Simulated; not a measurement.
# Single-point calculation of Pt3Au2Si13P2

Pt3Au2Si13P2 (disordered cell, 20 atoms in the cell), computed with DFT PBE, scalar-relativistic, plane waves, PAW, no spin polarisation.

It belongs to a series of runs on one base structure; here: last frame at 2350 K on a finer mesh. Figures and captions count atoms from 1; the log counts them from 0 in places.

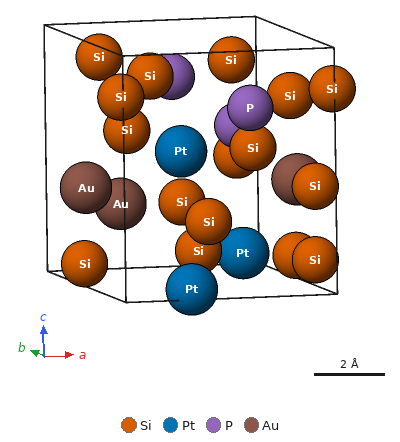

The structure as given in the input (spheres-only view of the cell of the calculation, seen slightly off an axis).

The input
```yaml
crystal:
  lattice:
    - [6.479448, -0.002335, -0.033127]
    - [-0.002335, 6.784316, 0.146678]
    - [-0.033127, 0.146678, 7.156887]
  atoms:
    - { symbol: Si, position: [0.283722497, 0.4200042496, 0.855822229] }
    - { symbol: Si, position: [0.982956558, 0.4777862846, 0.0976871802] }
    - { symbol: Si, position: [0.6076306669, 0.9117663461, 0.2719550161] }
    - { symbol: Si, position: [0.907887612, 0.0147490049, 0.4390402836] }
    - { symbol: Si, position: [0.9487985793, 0.4306248081, 0.7530420245] }
    - { symbol: Si, position: [0.9409572318, 0.1169653035, 0.1269070334] }
    - { symbol: Si, position: [0.1612104119, 0.7365840606, 0.8967970343] }
    - { symbol: Si, position: [0.3343821978, 0.8655000496, 0.5773763609] }
    - { symbol: Si, position: [0.4935114336, 0.2653767502, 0.2780137454] }
    - { symbol: Si, position: [0.7031557481, 0.2519894293, 0.5728351384] }
    - { symbol: Si, position: [0.0217912582, 0.0887171531, 0.8213143222] }
    - { symbol: Si, position: [0.5513395841, 0.5565212538, 0.1219013628] }
    - { symbol: Si, position: [0.631345495, 0.3184897087, 0.9228387989] }
    - { symbol: Pt, position: [0.3570350504, 0.2354092574, 0.5714616114] }
    - { symbol: Pt, position: [0.3359994814, 0.0651611244, 0.0336822621] }
    - { symbol: Pt, position: [0.855494545, 0.80898562, 0.0694288675] }
    - { symbol: P, position: [0.5993762653, 0.9976659269, 0.7694998787] }
    - { symbol: P, position: [0.8129010438, 0.7465669198, 0.5968686716] }
    - { symbol: Au, position: [0.2511222966, 0.7338641586, 0.2991215091] }
    - { symbol: Au, position: [0.9851024214, 0.4520064507, 0.4091526921] }
basis:
  ecutwfc: 420
kpoints:
  mp_grid: { grid: [4, 4, 3] }
hamiltonian:
  xc: pbe
scf:
  occupations: { method: fermi_dirac, width: 0.2025 }
output:
  forces: true
  stress: true
  eigenvalues: true
  populations: true
  write_density: true
  write_potential: true
  elf: true
  volumetric_format: npy
```

Machine: 2 threads of Arm Neoverse V1, 24 GiB of memory available, shared host.

Launched with:
```bash
dft run input.yaml --threads 2 --pin off --max-ram 5120MiB --backend cpu --events-out ev --progress --plain --runs-dir out
```

Output
```
band count auto-derived: 101 (N_el = 154.0; filled up to band 77; 97 by the electrons, moments and atoms)
Engine: dft, aarch64-unknown-linux-gnu
Pseudopotentials: kind: paw
Pseudopotential: Si, paw, valence charge 4, recommended cutoff 420 eV (normal), Si.paw
Pseudopotential: Pt, paw, valence charge 18, recommended cutoff 420 eV (normal), Pt.paw
Pseudopotential: P, paw, valence charge 5, recommended cutoff 420 eV (normal), P.paw
Pseudopotential: Au, paw, valence charge 19, recommended cutoff 420 eV (normal), Au.paw
Functional definition: PBE
  parameter kappa = 0.804
  parameter beta = 0.06672455060314922
  exchange = pbe_x(kappa = kappa, mu = beta*pi^2/3)
  correlation = pbe_c(beta = beta)
Crystal: 20 atoms, lattice volume = 314.460 Å³
Basis set: ecut = 420 eV, 6147 PW (Γ), exchange–correlation on 90×96×96 points (8 copies of the dense FFT grid, shifted against one another)
Bands: 101, of which v1, the nominal top of the filled ones, is band 77 counted from 1 (76 counted from 0)
Symmetry: 1 space group operations
Space group: P1 (ITA 1), of the structure as read, at distance tolerance 6.8e-5 Å
k-points: 26 of 48 (time reversal used)
Non-local potential: Si, projectors of the file, l = 0: 2, l = 1: 2, l = 2: 2
Non-local potential: Pt, projectors of the file, l = 0: 3, l = 1: 2, l = 2: 2, l = 3: 1
Non-local potential: P, projectors of the file, l = 0: 2, l = 1: 2, l = 2: 2
Non-local potential: Au, projectors of the file, l = 0: 3, l = 1: 2, l = 2: 2, l = 3: 1
PAW form: soft (Blöchl's): semilocal exchange-correlation on the pseudo side does not see the compensation charge
PAW one-centre angular grid: Si, 110 points (default); XC on 64 Gauss nodes
PAW one-centre angular grid: Pt, 590 points (default); XC on 64 Gauss nodes
PAW one-centre angular grid: P, 110 points (default); XC on 64 Gauss nodes
PAW one-centre angular grid: Au, 590 points (default); XC on 64 Gauss nodes
Initial density: superposition of atomic densities (neutral atoms: chi_scale 0, normalization atom), corrected by the library's trained network
Initial wavefunctions: pseudopotential atomic-orbital guess
Functional: x = pbe(κ = 0.804, μ = 0.2195149727645171), c = pbe(β = 0.06672455060314922)
SCF iter   1: F=—  HF=-73637.411167 eV  |F-HF|=—  |Δ(HF+E_count)|=         —  Δρ=4.84e-3  dr2=1.02e-1  ethr=1.77e-3  ⟨swp⟩=7.2  Hψ=11655  notcnv=0
preconditioner: auto → Kerker (q_TF=auto, 2.422 Å⁻¹)  [metal: Δε(μ)=0.035 eV  Ē_g=8.285 eV  σ=0.203 eV  W_gap=0.04  n_scr=80 (ndim 8)  ℏωp=22.4 eV  f_vac=0.000  D(μ)=7.71/eV (n_scr^D=48)]
SCF iter   2: F=—  HF=-73637.406824 eV  |F-HF|=—  |Δ(HF+E_count)|=   4.34e-3  Δρ=2.77e-3  dr2=4.33e-2  ethr=6.65e-5  ⟨swp⟩=2.0  Hψ=3201  notcnv=0
SCF iter   3: F=—  HF=-73637.402271 eV  |F-HF|=—  |Δ(HF+E_count)|=   4.55e-3  Δρ=5.98e-4  dr2=2.09e-3  ethr=2.81e-5  ⟨swp⟩=2.8  Hψ=3662  notcnv=0
SCF iter   4: F=—  HF=-73637.402003 eV  |F-HF|=—  |Δ(HF+E_count)|=   2.67e-4  Δρ=2.19e-4  dr2=2.27e-4  ethr=1.36e-6  ⟨swp⟩=2.0  Hψ=4345  notcnv=0
SCF iter   5: F=—  HF=-73637.401977 eV  |F-HF|=—  |Δ(HF+E_count)|=   2.60e-5  Δρ=5.09e-5  dr2=1.69e-5  ethr=1.47e-7  ⟨swp⟩=2.1  Hψ=3961  notcnv=0
SCF iter   6: F=—  HF=-73637.402041 eV  |F-HF|=—  |Δ(HF+E_count)|=   6.39e-5  Δρ=1.73e-5  dr2=2.11e-6  ethr=1.10e-8  ⟨swp⟩=2.5  Hψ=4248  notcnv=0
SCF iter   7: F=—  HF=-73637.402041 eV  |F-HF|=—  |Δ(HF+E_count)|=   6.14e-8  Δρ=6.50e-6  dr2=3.28e-7  ethr=1.37e-9  ⟨swp⟩=2.0  Hψ=3697  notcnv=0
SCF iter   8: F=-73637.402041 eV  HF=-73637.402041 eV  |F-HF|=1.01e-8  |Δ(HF+E_count)|=   2.64e-8  Δρ=2.13e-6  dr2=4.52e-8  ethr=6.49e-11  ⟨swp⟩=12.2  Hψ=19480  notcnv=0
SCF 1 converged in 8 iterations: F = -73637.402041 eV  dr2 = 4.52e-8
  greatest PAW one-centre occupation: 1.000 electrons in one spin orbital (limit 2), on the Au atom at site 18 (counted from 0), in its partial waves of l = 0
```

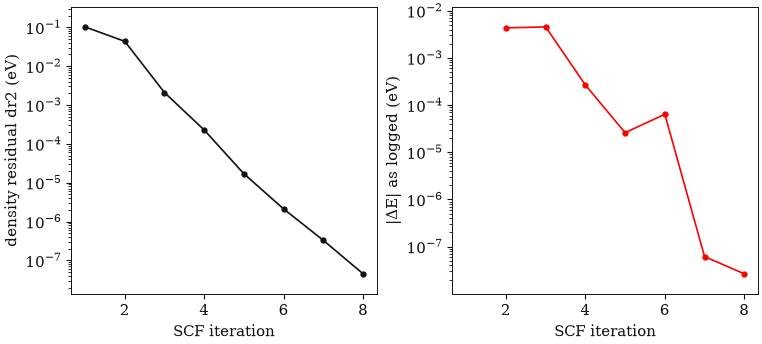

Convergence of the self-consistent field: density residual dr2 and size of the energy change against the SCF iteration. The residual falls at every step.

```
SCF converged after 8 iterations
Free energy (F): -73637.402041 eV
Harris-Foulkes:  -73637.402041 eV  (|F-HF|=1.01e-8)
Internal energy: -73636.347403 eV  (E = F + TS)
E sigma→0 (E₀):  -73636.874722 eV
Entropy (-TS):   -1.054638 eV (-52.732 meV/atom)
Fermi energy:    12.818795 eV
--- Per-component energies (eV) ---
  E_band       = -1325.451256
  E_kinetic    = 3835.821843
  E_local      = -15222.908312  (includes V_loc(G=0)·N_el)
  E_nonlocal   = 1146.174525
  E_hartree    = 6384.984696
  E_xc         = -2105.750906
  E_vxc        = -2219.987915  (∫ρ·V_xc dr)
  E_paw        = -55576.549957  (= ΣΔE_a)
  E_vpaw       = -1634.519699  (= ΣTr[D̂ρ^β])
  E_aug_tail   = 0.003454  (compensation charges beyond the density's cutoff)
  E_ewald      = -12098.122746
  E_smearing   = -1.054638  (= −TS)
  E_closure    = -0.000000  (closes the sum)
  Σ components = -73637.402041   (vs F -73637.402041, Δ=0.00e0)
--- Forces (eV/Å), atoms counted from 1 ---
  atom   1  Si     0.85870539    -0.39595290     0.65551664
  atom   2  Si    -0.04969680    -0.52139189    -1.83322782
  atom   3  Si    -1.78535990     0.16064449     0.31795138
  atom   4  Si     1.53264404     0.42317944     0.73329356
  atom   5  Si    -1.31754523     0.82828538    -0.13649113
  atom   6  Si     0.88402675     2.51216729     1.39108687
  atom   7  Si     1.13809282     1.59293373    -1.10472486
  atom   8  Si    -0.21290313     0.73979720     1.67247007
  atom   9  Si    -0.22893100    -0.95690250    -0.60208004
  atom  10  Si     1.24455181     0.59305692    -0.18371363
  atom  11  Si     1.00298657    -1.04812391    -1.59518289
  atom  12  Si     0.06047830     2.00702079     0.07490597
  atom  13  Si     1.00607271    -0.82273062    -0.27323267
  atom  14  Pt    -2.51653478     0.28160939     0.46961770
  atom  15  Pt    -0.28227190     0.51485864    -0.06010502
  atom  16  Pt    -1.30540275    -3.14455784    -1.42621347
  atom  17  P     -0.24362168    -1.47598148     0.87313749
  atom  18  P     -0.63053927    -1.06388640     0.42148707
  atom  19  Au     0.59666810    -0.18797631    -1.31052142
  atom  20  Au     0.24862907    -0.03608634     1.91609732
  max |Σ_I F_I| component: 7.11e-5 eV/Å
--- Stress (GPa, compression-positive) ---
       10.843007       1.671178      -0.997541
        1.671178      15.439487       2.230883
       -0.997542       2.230883      17.540594
  P = ⅓ Tr σ = 14.6077 GPa (146.077 kbar)
--- Band table (eV; the first three rows and the last of 26) ---
  k-point 0: bands = ["-93.7376", "-93.7184", "-86.3966", "-86.2806", "-86.1607", "-45.4538", "-45.3246", "-45.1934", "-45.0866", "-45.0022", "-44.9754", "-40.9088", "-40.7885", "-40.7146", "-40.5280", "-40.5259", "-40.4281", "-40.3786", "-40.3756", "-40.3054", "-1.5914", "0.2881", "0.9781", "1.4267", "1.9842", "2.1046", "2.7935", "3.2117", "3.9285", "4.0567", "4.2338", "4.5251", "4.8635", "5.1261", "5.3618", "5.7852", "5.9532", "6.2255", "6.3110", "6.3886", "6.6104", "6.9275", "7.0316", "7.1699", "7.2701", "7.2858", "7.6417", "7.7091", "7.8115", "7.8397", "7.9990", "8.0303", "8.1899", "8.5218", "8.5880", "8.6369", "8.6990", "8.7449", "8.9847", "9.1216", "9.2869", "9.4495", "9.5941", "9.7462", "10.1811", "10.4187", "10.7297", "10.8070", "10.9791", "11.0287", "11.2261", "11.5153", "11.9285", "12.0331", "12.1257", "12.6719", "12.8569", "13.3302", "13.5749", "13.9662", "14.1523", "14.1827", "14.2595", "14.6165", "15.0061", "15.1080", "15.1388", "15.4772", "15.5951", "15.6760", "15.9755", "16.1408", "16.4004", "16.6585", "16.7893", "16.8084", "17.2796", "17.4539", "17.6341", "18.0846", "18.0932"]
  k-point 1: bands = ["-93.7376", "-93.7184", "-86.3966", "-86.2806", "-86.1607", "-45.4538", "-45.3246", "-45.1934", "-45.0866", "-45.0022", "-44.9754", "-40.9088", "-40.7885", "-40.7146", "-40.5276", "-40.5263", "-40.4281", "-40.3786", "-40.3756", "-40.3054", "-1.3964", "-0.2099", "0.9619", "1.6192", "2.0546", "2.3131", "2.8536", "3.1516", "3.4264", "3.8369", "4.3145", "4.6117", "4.8929", "5.1155", "5.6581", "6.0584", "6.1232", "6.1824", "6.3958", "6.6625", "6.7565", "6.8505", "6.9879", "7.1092", "7.1794", "7.3708", "7.4342", "7.6340", "7.7180", "7.8548", "7.9745", "8.0416", "8.1966", "8.4985", "8.5446", "8.6409", "8.7265", "8.9229", "9.0248", "9.1500", "9.3710", "9.4609", "9.7355", "9.8952", "9.9994", "10.1609", "10.3361", "10.6141", "10.8061", "11.0694", "11.3251", "11.7884", "12.0213", "12.2557", "12.3996", "12.5627", "12.7281", "12.9900", "13.2942", "13.5258", "13.7885", "13.8868", "14.2818", "14.4311", "14.6744", "14.8357", "15.2605", "15.4299", "15.6542", "15.8853", "16.0593", "16.2950", "16.4790", "16.5902", "16.8066", "17.1181", "17.2362", "17.4070", "17.6489", "17.9735", "18.2704"]
  k-point 2: bands = ["-93.7376", "-93.7184", "-86.3966", "-86.2806", "-86.1607", "-45.4538", "-45.3246", "-45.1934", "-45.0866", "-45.0022", "-44.9754", "-40.9088", "-40.7885", "-40.7146", "-40.5280", "-40.5259", "-40.4281", "-40.3786", "-40.3756", "-40.3054", "-1.4588", "-0.0112", "1.0220", "1.5144", "1.7538", "2.5232", "2.6621", "3.1202", "3.4244", "3.9313", "4.3595", "4.7404", "5.0890", "5.3005", "5.6562", "5.7401", "5.9660", "6.3163", "6.3981", "6.4846", "6.6824", "6.7938", "6.9436", "7.0886", "7.2990", "7.3711", "7.4993", "7.7154", "7.8275", "7.8813", "7.9627", "8.0754", "8.1610", "8.3365", "8.5843", "8.6719", "8.7520", "8.8971", "8.9529", "9.1410", "9.2885", "9.4377", "9.6932", "9.8189", "9.9788", "10.2177", "10.4001", "10.5624", "10.9417", "11.2541", "11.3826", "11.5516", "11.9193", "12.1985", "12.2816", "12.6264", "12.8339", "13.0756", "13.3591", "13.8266", "14.0089", "14.2003", "14.2779", "14.4080", "14.6222", "14.9555", "15.1848", "15.4302", "15.6572", "15.9726", "15.9991", "16.1793", "16.3260", "16.5676", "16.8905", "17.0814", "17.4031", "17.5056", "17.6589", "17.9289", "18.0245"]
  k-point 25: bands = ["-93.7376", "-93.7184", "-86.3966", "-86.2806", "-86.1607", "-45.4538", "-45.3246", "-45.1934", "-45.0866", "-45.0022", "-44.9754", "-40.9088", "-40.7885", "-40.7146", "-40.5276", "-40.5263", "-40.4281", "-40.3788", "-40.3753", "-40.3054", "-0.8920", "0.0707", "0.6015", "0.9465", "1.3811", "1.6277", "2.5903", "2.8929", "3.8452", "4.4190", "4.7075", "5.0412", "5.6129", "5.6703", "5.7861", "5.9217", "6.2171", "6.3794", "6.4972", "6.6094", "6.7746", "6.9584", "7.0666", "7.2041", "7.3569", "7.4266", "7.5417", "7.7064", "7.7424", "7.8286", "8.0589", "8.0810", "8.2332", "8.3314", "8.5066", "8.6523", "8.7476", "8.8871", "9.0519", "9.1324", "9.2806", "9.3703", "9.6454", "9.8058", "10.0447", "10.0895", "10.2782", "10.5363", "10.7407", "10.8616", "11.0704", "11.3007", "11.5793", "11.8019", "12.0168", "12.1471", "12.6080", "12.7892", "13.0946", "13.2663", "13.5850", "13.8811", "14.1775", "14.4062", "14.6294", "14.8363", "15.0337", "15.3289", "15.4813", "15.9020", "16.1088", "16.2490", "16.4632", "16.7854", "16.9330", "17.2291", "17.3325", "17.5949", "17.8356", "18.1110", "18.2840"]
--- Löwdin populations: 20 sites ---
  site symbol       q [e]
     0     Si      3.9852
     1     Si      4.0786
     2     Si      4.0503
     3     Si      3.9199
     4     Si      3.9846
     5     Si      4.0062
     6     Si      4.0516
     7     Si      4.0258
     8     Si      4.0004
     9     Si      3.9132
    10     Si      3.9884
    11     Si      4.0413
    12     Si      3.8565
    13     Pt     17.7201
    14     Pt     17.6922
    15     Pt     17.6899
    16      P      4.9866
    17      P      5.0869
    18     Au     18.4402
    19     Au     18.4581
  spilling = 0.013144 (of n_electrons = 154.000000)
```

File populations.tsv
```
# site	symbol	l	j	q
# orbitals = lowdin
# n_electrons = 154.000000
# spilling = 0.013144
0	Si	0_3S	-	1.283434
0	Si	1_3P	-	2.701725
1	Si	0_3S	-	1.375297
1	Si	1_3P	-	2.703346
2	Si	0_3S	-	1.356033
2	Si	1_3P	-	2.694234
3	Si	0_3S	-	1.314447
3	Si	1_3P	-	2.605411
4	Si	0_3S	-	1.272713
4	Si	1_3P	-	2.711873
5	Si	0_3S	-	1.274766
5	Si	1_3P	-	2.731389
6	Si	0_3S	-	1.355929
6	Si	1_3P	-	2.695667
7	Si	0_3S	-	1.513588
7	Si	1_3P	-	2.512166
8	Si	0_3S	-	1.292507
8	Si	1_3P	-	2.707901
9	Si	0_3S	-	1.248938
9	Si	1_3P	-	2.664269
10	Si	0_3S	-	1.387713
10	Si	1_3P	-	2.600678
11	Si	0_3S	-	1.362372
11	Si	1_3P	-	2.678961
12	Si	0_3S	-	1.338750
12	Si	1_3P	-	2.517723
13	Pt	0_5S	-	1.958568
13	Pt	0_6S	-	0.797782
13	Pt	1_5P	-	5.982514
13	Pt	2_5D	-	8.981280
14	Pt	0_5S	-	1.967017
14	Pt	0_6S	-	0.798551
14	Pt	1_5P	-	5.990041
14	Pt	2_5D	-	8.936588
15	Pt	0_5S	-	1.950060
15	Pt	0_6S	-	0.770110
15	Pt	1_5P	-	5.983767
15	Pt	2_5D	-	8.985926
16	P	0_3S	-	1.646416
16	P	1_3P	-	3.340145
17	P	0_3S	-	1.695441
17	P	1_3P	-	3.391486
18	Au	0_5S	-	1.979170
18	Au	0_6S	-	0.915996
18	Au	1_5P	-	5.989314
18	Au	2_5D	-	9.555682
19	Au	0_5S	-	1.975340
19	Au	0_6S	-	0.942443
19	Au	1_5P	-	5.987925
19	Au	2_5D	-	9.552418
```

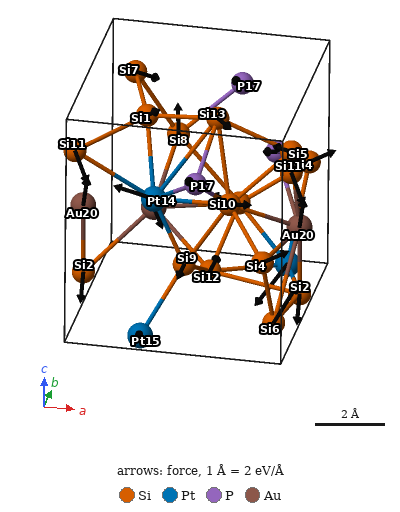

Forces on the atoms as black arrows (ball-and-stick view of the cell of the calculation, seen at an oblique angle; atoms are numbered from 1 in the order of the input). The largest act on Pt16 (3.69 eV/Å); Si6 (3.00 eV/Å); Pt14 (2.58 eV/Å); Si7 (2.25 eV/Å), among others. The geometry is not a stationary point of this energy.

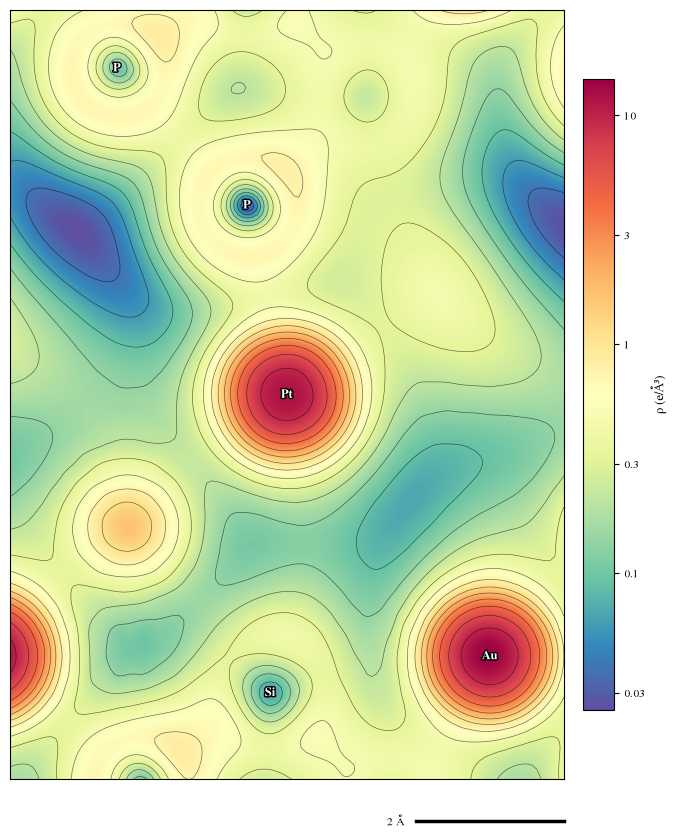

Valence pseudo-density on the (101) plane of the calculation cell. The plane passes through Si, Pt, P and Au nuclei. P–Pt (2.61 Å): ρ at the midpoint is about 0.43 e/Å³. Away from the nuclei the density in this plane falls to 0.03 e/Å³ at its lowest. In a PAW calculation such maps are meaningful between the atoms, not at the nuclei.

Key numbers

| quantity | value |
| --- | --- |
| outcome | converged |
| electrons treated | 154 |
| free energy | −73637.4020 eV |
| Fermi energy | 12.819 eV |
| gap on the k-point mesh | none (metallic) |
| pressure | 14.61 GPa |
| largest force (length of the vector) | 3.691 eV/Å |
| wall time | 82 s (CPU time 2.7 min) |
| peak memory | 1 GiB |

Notes

Spin–orbit coupling is left out, which matters for Au and Pt.
